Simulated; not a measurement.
Geometry relaxation, with input and output: BN3H8S (part 2 of 2)

The same run, continued: BN3H8S; RHF/6-31G*. The input holds or restrains some coordinates. It belongs to a series of runs on one base structure; here: pulled along the bonds that form and break, towards end A.

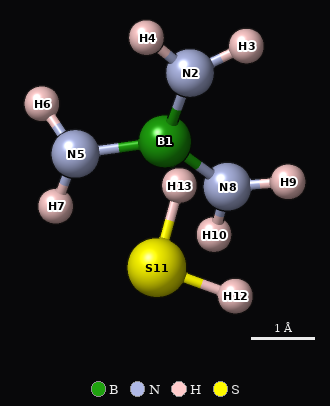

Fig. 1: The geometry at step 13 of the log (ball-and-stick view, seen at a tilt; atoms are numbered from 1 in the order of the input).

Trajectory as extended XYZ (Å, eV, eV/Å), 8 of the 22 frames kept, from step=1 to step=22:
```
13
Properties=species:S:1:pos:R:3:forces:R:3 step=1 energy=-16055.53319
B     0.0000    0.0000    0.0000   -0.5588   3.6904  -2.0272
N     0.0000    0.0000    1.9000    0.4780  -1.0439   0.7474
H    -0.8770   -0.2713    2.4300    2.5780  -0.3279  -0.5467
H     0.8770    0.2713    2.4300   -1.7469  -2.0677  -0.6339
N     1.3423    0.0000   -0.7750   -0.5049  -0.5283   1.3816
H     1.8089   -0.9179   -1.0268   -0.9252   2.6939   0.4650
H     1.7937    0.9179   -1.0532   -0.9882  -2.6884   0.7669
N    -1.3423    0.0000   -0.7750   -0.6493  -3.5768   0.5169
H    -2.0112   -0.8164   -0.6764    1.3699   2.2557  -0.9630
H    -1.5914    0.8164   -1.4036    0.6381  -2.6650   1.6630
S    -0.6372    1.9782    0.6906   -1.2502   7.4966  -4.3509
H    -1.9264    2.2463    0.2151    1.7620  -0.4815   0.7423
H    -0.3497    1.0857    1.7562   -0.2026  -2.7572   2.2385
13
Properties=species:S:1:pos:R:3:forces:R:3 step=4 energy=-16059.26485
B     0.0730   -0.2591    0.0979   -1.0462   2.7871  -0.0329
N     0.1244   -0.4274    1.7084   -1.0165   1.9161   0.7511
H    -0.7665   -0.2974    2.3242    2.0542  -1.0098  -2.6254
H     0.8043    0.1780    2.3171   -1.1156  -2.2688  -2.7882
N     1.3210   -0.0300   -0.7197   -0.3821  -0.6107   1.2054
H     1.7998   -0.8658   -1.0172    0.0249   0.6797   0.0660
H     1.7500    0.8458   -1.0232   -0.8373  -1.1104   0.5567
N    -1.2884   -0.0619   -0.7074    1.2244  -1.0611   1.5921
H    -1.9945   -0.7776   -0.6771    0.0885   0.5075   0.1351
H    -1.5352    0.7160   -1.3492    1.2506  -1.7754   0.9511
S    -0.7169    2.5065    0.7792    0.0265   1.4658   0.3350
H    -1.9206    2.2238    0.2557    0.5448  -0.2288   0.7450
H    -0.5638    1.5592    1.7233   -0.8162   0.7089  -0.8911
13
Properties=species:S:1:pos:R:3:forces:R:3 step=7 energy=-16062.07799
B     0.0317   -0.1555    0.1410   -0.6564  -0.9834   1.0995
N     0.0220   -0.4891    1.5909    0.6527   0.6185  -1.4961
H    -0.8130   -0.4435    2.1278   -0.2450  -0.2314  -0.0296
H     0.8199   -0.2098    2.1415   -0.2931  -0.4154  -0.4642
N     1.3260    0.1026   -0.5086    0.3017   0.6746   0.1385
H     1.7589   -0.6750   -0.9640   -0.1409  -0.0331   0.0407
H     1.4888    0.9427   -1.0445   -0.4051  -0.4867   0.2784
N    -1.2266   -0.1799   -0.5804    0.2698   0.3879  -0.6888
H    -2.0489   -0.7194   -0.3717    0.4513   0.4274   0.2553
H    -1.2943    0.3063   -1.4722    0.1705  -0.8814   0.7467
S    -0.6750    2.8049    0.8117   -0.3476  -0.5039   0.6821
H    -1.7629    2.3099    0.2126    0.3107   0.2450   0.1752
H    -0.5396    1.7160    1.6280   -0.0685   1.1821  -0.7376
13
Properties=species:S:1:pos:R:3:forces:R:3 step=10 energy=-16062.42994
B    -0.0135   -0.1294    0.1372    0.1843  -1.3881   1.6568
N    -0.0271   -0.5032    1.5759   -0.2893   0.4959  -1.5884
H    -0.8569   -0.7199    2.0979    0.3998  -0.0361  -0.2438
H     0.7734   -0.3165    2.1400   -0.0760  -0.0692  -0.0418
N     1.2794    0.2733   -0.4283    0.0912   0.0115  -0.4138
H     1.8243   -0.5042   -0.7804   -0.2338   0.4457   0.2514
H     1.2251    0.9893   -1.1371    0.0336  -0.4235   0.2138
N    -1.1984   -0.2883   -0.6237    0.0707   0.2969  -0.5024
H    -2.0606   -0.6204   -0.2541   -0.0044   0.0467  -0.0142
H    -1.2216   -0.1022   -1.6114   -0.0305  -0.1394   0.5468
S    -0.5059    2.8819    0.7649   -0.3436  -0.4031   0.5618
H    -1.7450    2.6151    0.3340    0.3453   0.0648   0.1790
H    -0.3863    1.7347    1.4969   -0.1473   1.0978  -0.6052
13
Properties=species:S:1:pos:R:3:forces:R:3 step=13 energy=-16062.63607
B    -0.0294   -0.1474    0.0812    0.5487  -0.8664   1.8532
N    -0.0246   -0.4270    1.5454   -0.4705   0.0594  -1.5340
H    -0.7316   -0.9783    1.9911    0.2547   0.0967  -0.1080
H     0.8285   -0.3842    2.0571   -0.0234  -0.0511  -0.0085
N     1.2533    0.2801   -0.4482   -0.0680  -0.4220  -0.4875
H     2.0228   -0.3636   -0.3126   -0.4487   0.5616  -0.0330
H     1.2629    0.6636   -1.3761    0.1205  -0.2103   0.2301
N    -1.2254   -0.3231   -0.6593    0.1783   0.0639  -0.1647
H    -2.1112   -0.4843   -0.2355    0.0359   0.0521   0.0314
H    -1.2896   -0.1099   -1.6307    0.0169  -0.0062   0.1100
S    -0.5442    2.8754    0.6136   -0.3365  -0.2567   0.7373
H    -1.8803    2.9120    0.6421    0.2811   0.0407   0.0458
H    -0.4446    1.7969    1.4438   -0.0889   0.9383  -0.6720
13
Properties=species:S:1:pos:R:3:forces:R:3 step=16 energy=-16062.80958
B    -0.0132   -0.1920    0.0674    0.1581  -0.9707   1.3474
N    -0.0462   -0.4029    1.5490    0.0017   0.2309  -1.5211
H    -0.6986   -1.0615    1.9186    0.0168   0.0199  -0.0228
H     0.8222   -0.4438    2.0373    0.0025  -0.0374   0.0266
N     1.2183    0.1931   -0.5379    0.1561  -0.1242   0.0848
H     2.0979   -0.0319   -0.1166   -0.2633   0.1840  -0.0981
H     1.2967    0.3706   -1.5150   -0.0197  -0.0073   0.0625
N    -1.2002   -0.4240   -0.6824    0.0015  -0.0191  -0.0178
H    -2.0937   -0.4129   -0.2411    0.0628   0.0205  -0.0166
H    -1.2568   -0.1667   -1.6432    0.0001   0.0181   0.0531
S    -0.6417    2.8226    0.5189   -0.2410  -0.1716   0.8292
H    -1.8254    3.2671    0.9451    0.2000  -0.0264  -0.0202
H    -0.5728    1.7925    1.4119   -0.0756   0.8833  -0.7070
13
Properties=species:S:1:pos:R:3:forces:R:3 step=19 energy=-16062.86387
B    -0.0073   -0.2715    0.0569    0.0637  -0.6071   1.4224
N    -0.0555   -0.4169    1.5478    0.0312   0.1059  -1.5299
H    -0.7859   -0.9835    1.9240    0.0323  -0.0534  -0.0042
H     0.8047   -0.6012    2.0194   -0.0122   0.0282   0.0174
N     1.1989    0.1546   -0.5550   -0.0066  -0.1039   0.0479
H     2.0129    0.3876   -0.0335   -0.0077   0.0290  -0.0320
H     1.2606    0.4034   -1.5158    0.0129   0.0062   0.0117
N    -1.1772   -0.5504   -0.7014   -0.0034  -0.0751  -0.0584
H    -2.0712   -0.5836   -0.2664   -0.0136  -0.0418   0.0287
H    -1.2449   -0.2840   -1.6582    0.0110   0.0387   0.0069
S    -0.7240    2.7314    0.4058   -0.1064  -0.1712   0.8404
H    -1.4490    3.5737    1.1341    0.0187  -0.0121  -0.0175
H    -0.6755    1.7507    1.3541   -0.0198   0.8565  -0.7334
13
Properties=species:S:1:pos:R:3:forces:R:3 step=22 energy=-16062.87895
B    -0.0372   -0.2742    0.0508    0.0491  -0.7149   1.4307
N    -0.1002   -0.4182    1.5421    0.0746   0.0792  -1.4962
H    -0.7874   -1.0446    1.9054   -0.0036   0.0007   0.0012
H     0.7655   -0.5460    2.0232   -0.0046   0.0006  -0.0069
N     1.1685    0.1800   -0.5425   -0.0157  -0.0079   0.0003
H     1.9454    0.4928   -0.0066    0.0044   0.0097  -0.0014
H     1.2317    0.4351   -1.5017    0.0013   0.0060  -0.0046
N    -1.1792   -0.6140   -0.7266    0.0046  -0.0014   0.0101
H    -2.0675   -0.7349   -0.2944   -0.0030  -0.0070   0.0041
H    -1.2664   -0.3064   -1.6693    0.0086  -0.0022  -0.0074
S    -0.6187    2.7576    0.4266   -0.0715  -0.1966   0.8038
H    -1.3734    3.5993    1.1223   -0.0037   0.0066   0.0126
H    -0.5944    1.7837    1.3824   -0.0406   0.8273  -0.7460
```

This output came from the following input.

Input file:
```yaml
crystal:
  periodic: [false, false, false]
  atoms:
    - { symbol: B, position_ang: [0.0, 0.0, 0.0] }
    - { symbol: "N", position_ang: [0.0, 0.0, 1.9] }
    - { symbol: H, position_ang: [-0.877, -0.2713, 2.43] }
    - { symbol: H, position_ang: [0.877, 0.2713, 2.43] }
    - { symbol: "N", position_ang: [1.3423, 0.0, -0.775] }
    - { symbol: H, position_ang: [1.8089, -0.9179, -1.0268] }
    - { symbol: H, position_ang: [1.7937, 0.9179, -1.0532] }
    - { symbol: "N", position_ang: [-1.3423, 0.0, -0.775] }
    - { symbol: H, position_ang: [-2.0112, -0.8164, -0.6764] }
    - { symbol: H, position_ang: [-1.5914, 0.8164, -1.4036] }
    - { symbol: S, position_ang: [-0.6372, 1.9782, 0.6906] }
    - { symbol: H, position_ang: [-1.9264, 2.2463, 0.2151] }
    - { symbol: H, position_ang: [-0.3497, 1.0857, 1.7562] }
basis:
  gaussian: { orbitals: "6-31G*" }
hamiltonian:
  xc: hf
relax:
  f_tol: 0.15
  max_steps: 25
  restrain:
    - { distance: [0, 10], at: 3.09, k: 30.0 }
    - { distance: [12, 1], at: 2.26, k: 30.0 }
    - { distance: [0, 1], at: 1.55, k: 30.0 }
    - { distance: [12, 10], at: 1.4, k: 30.0 }
```

Command:
```bash
dft run input.yaml --threads 2 --pin off --max-ram 3072MiB --backend cpu --events-out ev --progress --plain --runs-dir out
```

Results in brief:

- outcome: converged under the restraints of the input
- total energy: −16062.8789 eV
- mean-field energy: −16062.8789 eV
- largest force (length of the vector) at the end, held atoms and coordinates included: 1.600 eV/Å
- hardware: 2 threads of AMD EPYC (Zen 5), 16 GiB of memory available, shared host
- wall time: 14 s (CPU time 27 s)
- peak memory: 0.21 GiB
